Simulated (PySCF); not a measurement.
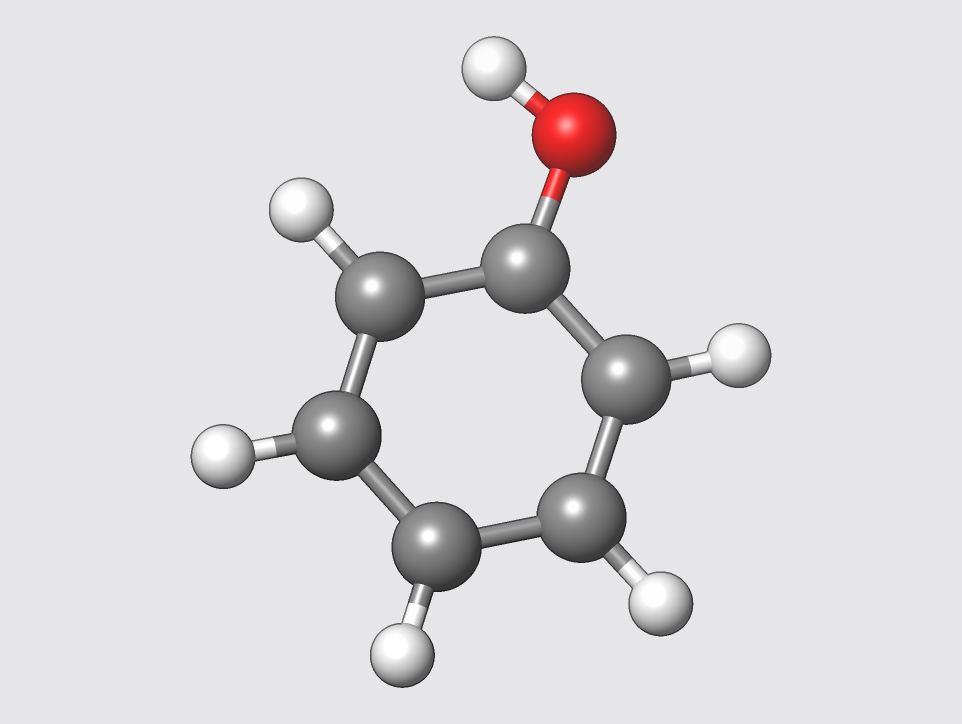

Source: calculation with PySCF.

Rendered structure (ball-and-stick style). Every bond is drawn as one stick, whatever its order. Colours: oxygen red, carbon grey, hydrogen white.

What is the molecular formula?

C₆H₆O, 13 atoms: 6 carbon, 6 hydrogen and 1 oxygen.

Count the bonded pairs by element.

6 C–C, 5 C–H, 1 C–O, 1 O–H.

What is the point group of this geometry?

Cs.

Time and hardware: the PBE0-D3(BJ)/def2-TZVP geometry optimisation behind this (13 atoms in its input) took 5.7 min (wall time) on 2 threads of Intel Xeon at 2.5 GHz, with a peak memory of 1.4 GiB. The host was shared, so the time is rough.
